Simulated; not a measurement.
# Barriers and T(E) in SiC/AlN/NbN

Wanted: barrier heights, local density of states and T(E) for SiC/AlN/NbN. The semiconductor is SiC zinc blende(111), undoped, with its far face capped by hydrogen, and the metal is NbN rock salt(111), with AlN zinc blende(111) between them (whole bilayers). After relaxation the nearest pair at the metal is Nb–Al at 3.14 Å, at a slant. The common net has a side of 3.111 Å, which strains the semiconductor by +0.4 %, the layer between by +0.0 % and the metal by -0.5 %, against typed lattice constants near PBE's. The first steps treat the bulk crystals alone.

Calculated with an electronic-structure code; PBE DFT, plane waves, PAW files, in the first sound run; inputs show where later runs differ.

### 1. Starting point

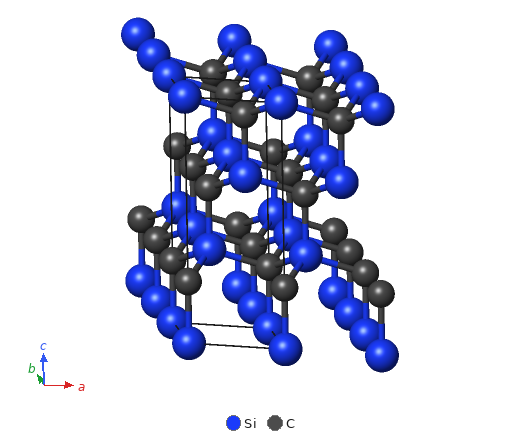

Start, viewed slightly off an axis; silicon blue, carbon dark grey. 2×3×1 cells are drawn. Bonds to atoms that aren't drawn are left out. Some periodic images of atoms are drawn too.

As a file:

```cif
data_structure
_symmetry_space_group_name_H-M 'P 1'
_symmetry_Int_Tables_number 1
_cell_length_a 3.1110
_cell_length_b 3.1110
_cell_length_c 7.5626
_cell_angle_alpha 90.000
_cell_angle_beta 90.000
_cell_angle_gamma 120.000
_cell_volume 63.39
loop_
_atom_site_label
_atom_site_type_symbol
_atom_site_fract_x
_atom_site_fract_y
_atom_site_fract_z
_atom_site_occupancy
Si1 Si 0.00000 0.00000 0.00000 1
C2 C 0.00000 0.00000 0.25000 1
Si3 Si 0.33333 0.66667 0.33333 1
C4 C 0.33333 0.66667 0.58333 1
Si5 Si 0.66667 0.33333 0.66667 1
C6 C 0.66667 0.33333 0.91667 1
```

### 2. The strained electrode, electrode SiC zinc blende(111)

The electrode is held to the junction's net and relaxed along the normal; its spacing is used for the ideal lead layers.

Input file input.yaml:

```yaml
crystal:
  lattice:
    - [3.111, 0.0, 0.0]
    - [-1.5555, 2.6942050312, 0.0]
    - [0.0, 0.0, 7.5625965003]
  atoms:
    - { symbol: Si, position: [0.0, 0.0, 0.0] }
    - { symbol: C, position: [0.0, 0.0, 0.25] }
    - { symbol: Si, position: [0.3333333333, 0.6666666667, 0.3333333333] }
    - { symbol: C, position: [0.3333333333, 0.6666666667, 0.5833333333] }
    - { symbol: Si, position: [0.6666666667, 0.3333333333, 0.6666666667] }
    - { symbol: C, position: [0.6666666667, 0.3333333333, 0.9166666667] }
kpoints:
  mp_grid: { grid: [12, 12, 4] }
scf:
  occupations: { method: fermi_dirac, width: 0.1 }
  max_iter: 150
hamiltonian:
  xc: pbe
relax:
  f_tol: 0.01
  max_steps: 40
  cell: { fix: [a, b, angles] }
```

The run is started by

```bash
$ dft run input.yaml --threads 4 --pin off --max-ram 16384MiB --backend cpu --events-out ev --progress --plain --runs-dir out
```

Numbers of over 12 decimals in the logs are rounded to 6 here.

What it wrote:

```text
Engine: dft, aarch64-unknown-linux-gnu
Pseudopotentials: kind: paw
Pseudopotential: Si, paw, valence charge 4, recommended cutoff 420 eV (normal), Si.paw
Pseudopotential: C, paw, valence charge 4, recommended cutoff 420 eV (normal), C.paw
Functional definition: PBE
  parameter kappa = 0.804
  parameter beta = 0.066725
  exchange = pbe_x(kappa = kappa, mu = beta*pi^2/3)
  correlation = pbe_c(beta = beta)
Crystal: 6 atoms, lattice volume = 63.387 Å³
Basis set: ecut = 420 eV, 1249 PW (Γ), exchange–correlation on 48×48×108 points (8 copies of the dense FFT grid, shifted against one another)
Bands: 18, of which v1, the nominal top of the filled ones, is band 12 counted from 1 (11 counted from 0)
Symmetry: 18 space group operations
Space group: R3m (ITA 160), of the structure as read, at distance tolerance 4.0e-5 Å
k-points: 69 of 576 (time reversal used)
Non-local potential: Si, projectors of the file, l = 0: 2, l = 1: 2, l = 2: 2
Non-local potential: C, projectors of the file, l = 0: 2, l = 1: 2, l = 2: 1
PAW form: soft (Blöchl's): semilocal exchange-correlation on the pseudo side does not see the compensation charge
PAW one-centre angular grid: Si, 110 points (default); XC on 64 Gauss nodes
PAW one-centre angular grid: C, 110 points (default); XC on 64 Gauss nodes
Initial density: superposition of atomic densities (neutral atoms: chi_scale 0, normalization atom), corrected by the library's trained network
Initial wavefunctions: pseudopotential atomic-orbital guess
Functional: x = pbe(κ = 0.804, μ = 0.219515), c = pbe(β = 0.066725)
SCF iter   1: F=—  HF=-2661.475167 eV  |F-HF|=—  |Δ(HF+E_count)|=         —  Δρ=2.43e-3  dr2=4.04e-3  ethr=1.77e-3  ⟨swp⟩=5.8  Hψ=7133  notcnv=0
preconditioner: auto → none  [insulator: Δε(μ)=1.324 eV  Ē_g=11.810 eV  σ=0.100 eV  W_gap=1.00  n_scr=4 (ndim 8)  ℏωp=22.8 eV  f_vac=0.000  D(μ)=0.00/eV (n_scr^D=0)  ε∞_Penn≈4.7]
SCF iter   2: F=—  HF=-2661.475128 eV  |F-HF|=—  |Δ(HF+E_count)|=   3.83e-5  Δρ=5.56e-4  dr2=6.12e-5  ethr=1.68e-5  ⟨swp⟩=2.3  Hψ=2610  notcnv=0  defer=1
SCF iter   3: F=—  HF=-2661.475286 eV  |F-HF|=—  |Δ(HF+E_count)|=   1.58e-4  Δρ=2.59e-4  dr2=1.25e-5  ethr=2.55e-7  ⟨swp⟩=2.8  Hψ=2000  notcnv=0  defer=1
iter 4 did not close the SCF: its close was put off for the readings that it lacked (scf_convergence_deferred on its scf_iter line)
SCF iter   4: F=-2661.475333 eV  HF=-2661.475333 eV  |F-HF|=1.95e-7  |Δ(HF+E_count)|=   4.64e-5  Δρ=1.37e-5  dr2=5.23e-8  ethr=5.22e-8  ⟨swp⟩=2.0  Hψ=1945  notcnv=0  defer=1
iter 5 did not close the SCF: its close was put off for the readings that it lacked (scf_convergence_deferred on its scf_iter line)
SCF iter   5: F=-2661.475333 eV  HF=-2661.475333 eV  |F-HF|=8.66e-10  |Δ(HF+E_count)|=   2.21e-7  Δρ=1.48e-6  dr2=8.81e-10  ethr=2.18e-10  ⟨swp⟩=2.0  Hψ=1976  notcnv=0  defer=1
SCF iter   6: F=-2661.475333 eV  HF=-2661.475333 eV  |F-HF|=2.14e-11  |Δ(HF+E_count)|=   1.01e-9  Δρ=2.16e-7  dr2=1.83e-11  ethr=3.67e-12  ⟨swp⟩=1.5  Hψ=3482  notcnv=0
SCF 1 converged in 6 iterations: F = -2661.475333 eV  dr2 = 1.83e-11
  greatest PAW one-centre occupation: 0.643 electrons in one spin orbital (limit 2), on the C atom at site 5 (counted from 0), in its partial waves of l = 0
relax step   1: F+E_penalty+E_count = -2661.47533294 eV  Δ(F+E_penalty+E_count) = +0.000e0 eV  max|allowed force component| = 6.664e-2 eV/Å  Δτ_max = 0.0000 Å  P = -1.240 GPa  Ω = 63.387 Å³  fix = [a, b, alpha, beta, gamma]  reactions: a -2.560, b -2.560 GPa  (6 SCF iters, dr2 threshold 1.00e-7 eV, accepted)
Crystal: 6 atoms, lattice volume = 63.481 Å³
Initial density: handed on by an earlier stage of this run
Initial wavefunctions: those handed on with the density
iter 1 solved again at ethr=5.28e-7 eV; its pass at ethr=3.10e-3 eV (dr2=1.27e-4 eV) is discarded
SCF iter   1: F=—  HF=-2661.475754 eV  |F-HF|=—  |Δ(HF+E_count)|=         —  Δρ=4.42e-4  dr2=1.36e-4  ethr=5.28e-7  ⟨swp⟩=2.8  Hψ=6956  notcnv=0
preconditioner: auto → none  [insulator: Δε(μ)=1.351 eV  Ē_g=11.807 eV  σ=0.100 eV  W_gap=1.00  n_scr=4 (ndim 8)  ℏωp=22.8 eV  f_vac=0.000  D(μ)=0.00/eV (n_scr^D=0)  ε∞_Penn≈4.7]
SCF iter   2: F=—  HF=-2661.475730 eV  |F-HF|=—  |Δ(HF+E_count)|=   2.43e-5  Δρ=1.08e-4  dr2=5.69e-6  ethr=5.28e-7  ⟨swp⟩=2.1  Hψ=1888  notcnv=0
iter 3 did not close the SCF: its close was put off for the readings that it lacked (scf_convergence_deferred on its scf_iter line)
SCF iter   3: F=-2661.475728 eV  HF=-2661.475728 eV  |F-HF|=1.28e-9  |Δ(HF+E_count)|=   1.47e-6  Δρ=2.98e-5  dr2=2.90e-7  ethr=2.37e-8  ⟨swp⟩=2.5  Hψ=2121  notcnv=0
iter 4 did not close the SCF: its close was put off for the readings that it lacked (scf_convergence_deferred on its scf_iter line)
SCF iter   4: F=-2661.475728 eV  HF=-2661.475728 eV  |F-HF|=5.16e-9  |Δ(HF+E_count)|=   2.15e-8  Δρ=4.97e-6  dr2=6.28e-9  ethr=1.21e-9  ⟨swp⟩=2.0  Hψ=2070  notcnv=0
iter 5 did not close the SCF: its close was put off for the readings that it lacked (scf_convergence_deferred on its scf_iter line)
SCF iter   5: F=-2661.475728 eV  HF=-2661.475728 eV  |F-HF|=1.36e-10  |Δ(HF+E_count)|=   5.60e-9  Δρ=6.05e-7  dr2=1.25e-10  ethr=2.62e-11  ⟨swp⟩=2.8  Hψ=2220  notcnv=0
SCF iter   6: F=-2661.475728 eV  HF=-2661.475728 eV  |F-HF|=3.64e-12  |Δ(HF+E_count)|=  1.59e-10  Δρ=9.69e-8  dr2=2.66e-12  ethr=1.00e-12  ⟨swp⟩=1.0  Hψ=3707  notcnv=0
SCF 2 converged in 6 iterations: F = -2661.475728 eV  dr2 = 2.66e-12
relax step   2: F+E_penalty+E_count = -2661.47572827 eV  Δ(F+E_penalty+E_count) = -3.953e-4 eV  max|allowed force component| = 5.388e-2 eV/Å  Δτ_max = 0.0000 Å  P = -1.555 GPa  Ω = 63.481 Å³  energy of the carried Pulay correction = -1.646e-4 eV  fix = [a, b, alpha, beta, gamma]  reactions: a -2.614, b -2.614 GPa  (6 SCF iters, dr2 threshold 6.00e-7 eV, accepted)
Crystal: 6 atoms, lattice volume = 63.530 Å³
iter 1 solved again at ethr=2.93e-7 eV; its pass at ethr=3.10e-3 eV (dr2=7.03e-5 eV) is discarded
SCF iter   1: F=—  HF=-2661.475906 eV  |F-HF|=—  |Δ(HF+E_count)|=         —  Δρ=3.58e-4  dr2=7.98e-5  ethr=2.93e-7  ⟨swp⟩=2.8  Hψ=6822  notcnv=0
preconditioner: auto → none  [insulator: Δε(μ)=1.348 eV  Ē_g=11.802 eV  σ=0.100 eV  W_gap=1.00  n_scr=4 (ndim 8)  ℏωp=22.8 eV  f_vac=0.000  D(μ)=0.00/eV (n_scr^D=0)  ε∞_Penn≈4.7]
SCF iter   2: F=—  HF=-2661.475900 eV  |F-HF|=—  |Δ(HF+E_count)|=   5.26e-6  Δρ=9.88e-5  dr2=4.32e-6  ethr=2.93e-7  ⟨swp⟩=2.3  Hψ=1939  notcnv=0
iter 3 did not close the SCF: its close was put off for the readings that it lacked (scf_convergence_deferred on its scf_iter line)
SCF iter   3: F=-2661.475899 eV  HF=-2661.475899 eV  |F-HF|=5.88e-9  |Δ(HF+E_count)|=   1.40e-6  Δρ=2.22e-5  dr2=1.46e-7  ethr=1.80e-8  ⟨swp⟩=2.6  Hψ=2039  notcnv=0
iter 4 did not close the SCF: its close was put off for the readings that it lacked (scf_convergence_deferred on its scf_iter line)
SCF iter   4: F=-2661.475899 eV  HF=-2661.475899 eV  |F-HF|=7.33e-10  |Δ(HF+E_count)|=   3.50e-9  Δρ=4.32e-6  dr2=5.66e-9  ethr=6.07e-10  ⟨swp⟩=2.1  Hψ=2056  notcnv=0
iter 5 did not close the SCF: its close was put off for the readings that it lacked (scf_convergence_deferred on its scf_iter line)
SCF iter   5: F=-2661.475899 eV  HF=-2661.475899 eV  |F-HF|=5.73e-11  |Δ(HF+E_count)|=   1.63e-9  Δρ=4.23e-7  dr2=5.84e-11  ethr=2.36e-11  ⟨swp⟩=2.2  Hψ=2083  notcnv=0
SCF iter   6: F=-2661.475899 eV  HF=-2661.475899 eV  |F-HF|=9.09e-13  |Δ(HF+E_count)|=  6.55e-11  Δρ=7.42e-8  dr2=1.46e-12  ethr=1.00e-12  ⟨swp⟩=1.0  Hψ=2777  notcnv=0
SCF 3 converged in 6 iterations: F = -2661.475899 eV  dr2 = 1.46e-12
  greatest PAW one-centre occupation: 0.642 electrons in one spin orbital (limit 2), on the C atom at site 5 (counted from 0), in its partial waves of l = 0
relax step   3: F+E_penalty+E_count = -2661.47589891 eV  Δ(F+E_penalty+E_count) = -1.706e-4 eV  max|allowed force component| = 1.724e-2 eV/Å  Δτ_max = 0.0008 Å  P = -1.724 GPa  Ω = 63.530 Å³  energy of the carried Pulay correction = -2.517e-4 eV  fix = [a, b, alpha, beta, gamma]  reactions: a -2.593, b -2.593 GPa  (6 SCF iters, dr2 threshold 6.00e-7 eV, accepted)
[...]
relax step   4: F+E_penalty+E_count = -2661.47592943 eV  Δ(F+E_penalty+E_count) = -3.053e-5 eV  max|allowed force component| = 1.277e-3 eV/Å  Δτ_max = 0.0004 Å  P = -1.715 GPa  Ω = 63.527 Å³  energy of the carried Pulay correction = -2.459e-4 eV  fix = [a, b, alpha, beta, gamma]  reactions: a -2.564, b -2.564 GPa  (6 SCF iters, dr2 threshold 1.86e-8 eV, accepted)
Initial wavefunctions: pseudopotential atomic-orbital guess (no wavefunctions were taken with the density)
iter 1 solved again at ethr=7.88e-8 eV; its pass at ethr=3.10e-3 eV (dr2=1.89e-5 eV) is discarded
SCF iter   1: F=—  HF=-2661.476164 eV  |F-HF|=—  |Δ(HF+E_count)|=         —  Δρ=1.27e-5  dr2=1.89e-8  ethr=7.88e-8  ⟨swp⟩=3.0  Hψ=10491  notcnv=0
preconditioner: auto → none  [insulator: Δε(μ)=1.347 eV  Ē_g=11.803 eV  σ=0.100 eV  W_gap=1.00  n_scr=4 (ndim 8)  ℏωp=22.8 eV  f_vac=0.000  D(μ)=0.00/eV (n_scr^D=0)  ε∞_Penn≈4.7]
SCF iter   2: F=—  HF=-2661.476189 eV  |F-HF|=—  |Δ(HF+E_count)|=   2.52e-5  Δρ=6.21e-6  dr2=4.18e-9  ethr=7.90e-11  ⟨swp⟩=3.3  Hψ=2659  notcnv=0
SCF iter   3: F=—  HF=-2661.476189 eV  |F-HF|=—  |Δ(HF+E_count)|=   8.19e-9  Δρ=3.04e-6  dr2=8.24e-10  ethr=1.74e-11  ⟨swp⟩=2.0  Hψ=1989  notcnv=0
iter 4 did not close the SCF: its close was put off for the readings that it lacked (scf_convergence_deferred on its scf_iter line)
SCF iter   4: F=-2661.476189 eV  HF=-2661.476189 eV  |F-HF|=1.82e-12  |Δ(HF+E_count)|=   2.86e-9  Δρ=1.47e-7  dr2=8.03e-12  ethr=3.43e-12  ⟨swp⟩=2.0  Hψ=2043  notcnv=0
iter 5 did not close the SCF: its close was put off for the readings that it lacked (scf_convergence_deferred on its scf_iter line)
SCF iter   5: F=-2661.476189 eV  HF=-2661.476189 eV  |F-HF|=4.55e-13  |Δ(HF+E_count)|=  9.09e-13  Δρ=6.00e-8  dr2=1.29e-12  ethr=1.00e-12  ⟨swp⟩=1.0  Hψ=1242  notcnv=0
iter 6 did not close the SCF: its close was put off for the readings that it lacked (scf_convergence_deferred on its scf_iter line)
SCF iter   6: F=-2661.476189 eV  HF=-2661.476189 eV  |F-HF|=0.00e0  |Δ(HF+E_count)|=  4.55e-13  Δρ=2.34e-8  dr2=1.49e-13  ethr=1.00e-12  ⟨swp⟩=1.0  Hψ=1242  notcnv=0
iter 7 did not close the SCF: its close was put off for the readings that it lacked (scf_convergence_deferred on its scf_iter line)
SCF iter   7: F=-2661.476189 eV  HF=-2661.476189 eV  |F-HF|=1.36e-12  |Δ(HF+E_count)|=  4.55e-13  Δρ=7.42e-9  dr2=1.97e-14  ethr=1.00e-12  ⟨swp⟩=1.0  Hψ=1242  notcnv=0
SCF iter   8: F=-2661.476189 eV  HF=-2661.476189 eV  |F-HF|=1.36e-12  |Δ(HF+E_count)|=  4.55e-13  Δρ=2.62e-9  dr2=1.72e-15  ethr=1.00e-12  ⟨swp⟩=1.2  Hψ=2775  notcnv=0
SCF 5 converged in 8 iterations: F = -2661.476189 eV  dr2 = 1.72e-15
relax step   5: F+E_penalty+E_count = -2661.47618927 eV  Δ(F+E_penalty+E_count) = -2.598e-4 eV  max|allowed force component| = 1.270e-3 eV/Å  Δτ_max = 0.0000 Å  P = -1.708 GPa  Ω = 63.527 Å³  fix = [a, b, alpha, beta, gamma]  reactions: a -2.560, b -2.560 GPa  stress off target by 4.16e-3 GPa on what of the cell is left free  SCF on the basis re-selected at this cell (its energy is not comparable with the rows above)  (8 SCF iters)
basis re-selected at this cell: Δ(F+E_penalty+E_count) = -2.598e-4 eV, ΔP = +0.007 GPa vs the last step (what re-selecting the basis moved, of the pressure what is left beyond the Pulay correction that the steps carried, after the strain that the cell walked since its last selection, with what the two solves' SCF thresholds leave and, on support functions, any second-order correction that the steps lacked; it is no m [...]
SCF converged after 8 iterations
Free energy (F): -2661.476189 eV
Harris-Foulkes:  -2661.476189 eV  (|F-HF|=1.36e-12)
Internal energy: -2661.476136 eV  (E = F + TS)
E sigma→0 (E₀):  -2661.476163 eV
Entropy (-TS):   -0.000053 eV (-0.009 meV/atom)
Fermi energy:    9.974656 eV
--- Per-component energies (eV) ---
  E_band       = 80.592370
  E_kinetic    = 403.441927
  E_local      = -317.447774  (includes V_loc(G=0)·N_el)
  E_nonlocal   = 154.698029
  E_hartree    = 96.854056
  E_xc         = -315.276818
  E_vxc        = -326.503811  (∫ρ·V_xc dr)
  E_paw        = -1835.949163  (= ΣΔE_a)
  E_vpaw       = -27.304148  (= ΣTr[D̂ρ^β])
  E_aug_tail   = 0.000035  (compensation charges beyond the density's cutoff)
  E_ewald      = -847.796427
  E_smearing   = -0.000053  (= −TS)
  E_closure    = 0.000000  (closes the sum)
  Σ components = -2661.476189   (vs F -2661.476189, Δ=0.00e0)
--- Forces (eV/Å), atoms counted from 1 ---
  atom   1  Si    -0.00000000     0.00000000    -0.00126990
  atom   2  C      0.00000000    -0.00000000     0.00126996
  atom   3  Si     0.00000000     0.00000000    -0.00126990
  atom   4  C     -0.00000000    -0.00000000     0.00126996
  atom   5  Si     0.00000000     0.00000000    -0.00126990
  atom   6  C      0.00000000    -0.00000000     0.00126996
  max |Σ_I F_I| component: 1.96e-7 eV/Å
--- Stress (GPa, compression-positive) ---
       -2.560182      -0.000000       0.000000
       -0.000000      -2.560182       0.000000
        0.000000       0.000000      -0.004164
  P = ⅓ Tr σ = -1.7082 GPa (-17.082 kbar)
--- Relaxed structure (4 steps of the walk, 4 accepted, 1 SCFs on fresh bases) ---
  F+E_penalty+E_count = -2661.47618927 eV   max|allowed force component| = 1.270e-3 eV/Å   (the final SCF, on the basis selected at the relaxed cell)
  cell:  # Å, volume = 63.5266 Å³
    - [3.111000, 0, 0]
    - [-1.555500, 2.694205, 0]
    - [0, 0, 7.579233]
  atoms:
    - { symbol: Si, position: [0, 0, -0.000159418] }
    - { symbol: C, position: [0, 0, 0.250159] }
    - { symbol: Si, position: [0.333333, 0.666667, 0.333174] }
    - { symbol: C, position: [0.333333, 0.666667, 0.583493] }
    - { symbol: Si, position: [0.666667, 0.333333, 0.666507] }
    - { symbol: C, position: [0.666667, 0.333333, 0.916826] }
```

Elapsed: 7.4 s, on 4 threads of Arm Neoverse V2, shared host; peak memory 0.42 GiB.

Step by step:

```csv
step,energy less that of the first step (eV),largest force component (eV/Å),pressure (GPa),volume (Å³)
1,0.0000,0.0666,-1.24,63.39
2,-0.0004,0.0539,-1.56,63.48
3,-0.0006,0.0172,-1.72,63.53
4,-0.0006,0.0013,-1.71,63.53
5*,-0.0009,0.0013,-1.71,63.53
```

Relaxation steps marked * repeat the geometry before them on a plane-wave basis chosen anew for their cell, so energy and pressure can jump there.

Forces are held to the 18 operations that the run works with; a distortion that breaks them can't arise in this run.

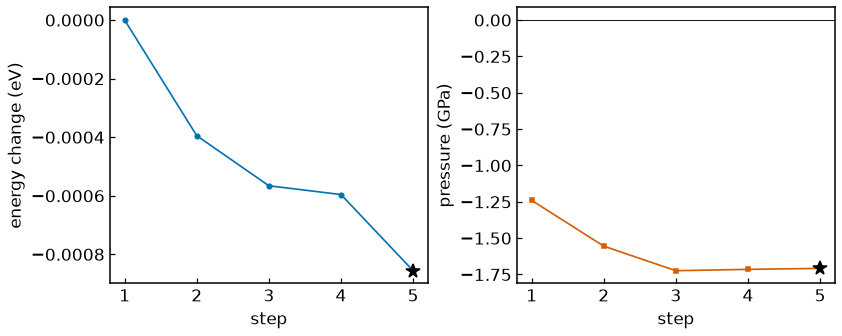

Energy and pressure along the relaxation. Stars mark steps on a basis chosen anew.

```csv
"conventional cell, symmetrised",before,after,change
a (Å),3.111,3.111,+0.0 %
b (Å),3.111,3.111,+0.0 %
c (Å),7.563,7.579,+0.2 %
volume (Å³/atom),10.56,10.59,+0.2 %
```

Final coordinates:

```xyz
6
Lattice="3.1110 0.0000 0.0000 -1.5555 2.6942 0.0000 0.0000 0.0000 7.5792" Properties=species:S:1:pos:R:3 pbc="T T T"
Si    0.0000    0.0000   -0.0012
C     0.0000    0.0000    1.8960
Si    0.0000    1.7961    2.5252
C     0.0000    1.7961    4.4224
Si    1.5555    0.8981    5.0516
C     1.5555    0.8981    6.9488
```

Numbers from this step:

* free energy: -2661.4762 eV
* Fermi energy: 9.975 eV
* pressure: -1.708 GPa

(Part 1 of 6 ends here.)

[Logs are printed without paths, hosts, clocks, repeated set-up lines and the standing remarks that a program may print on its own settings, such as how far it seeks lower states.]

[Hosts, paths, dates, database ids (printed as entryN), source tags and the programs' standing remarks are cut or masked in the printed files.]
